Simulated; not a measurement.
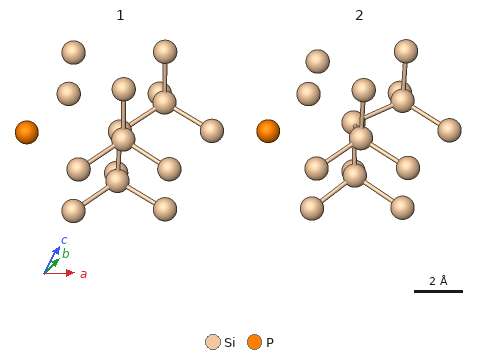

Two geometries of a defect cell of composition Si126P, drawn at one scale. One is the start of a relaxation, the other its converged end. A ball-and-stick model of the atoms within 4.2 Å of the atom that moves most (axes of the cell of the calculation (origin shifted)), seen from a free direction.

These are results of DFT, PBEsol, PAW, plane waves, not measurements. Settings: plane-wave cutoff 420 eV; k-point mesh 1 × 1 × 1; mesh shifted by (0.25, 0.25, 0.25); collinear spin; atoms relaxed in a fixed cell; force threshold 0.03 eV/Å; at most 80 steps.

Which one is relaxed?

Answer. Structure 2 is the relaxed one. The atoms of the start lie slightly off their symmetric places, so part of the fall in energy undoes that. After 7 geometry steps the energy has fallen by 1.353 eV per cell of the calculation. The largest force component goes from 1.1 to 0.029 eV/Å. The largest moves, 0.44 Å, are those of Si atoms. Largest moves by element: Si 0.44 Å, P 0.12 Å. The cell doesn't change. Among the contacts that change: Si–Si 3.881 → 3.000 Å, Si–Si 2.354 → 2.466 Å, Si–Si 2.374 → 2.447 Å, Si–Si 2.324 → 2.378 Å. Among the angles between lasting bonds that change: Si–Si–Si 110.6° → 99.8°, Si–Si–Si 110.3° → 101.1°, Si–Si–Si 107.2° → 115.6°. The program noted that the starting moments weren't kept. Cost: 47 s on 1 × NVIDIA GB300 Max-Q with 8 threads of Arm Neoverse-V2, peak memory 2.6 GiB.
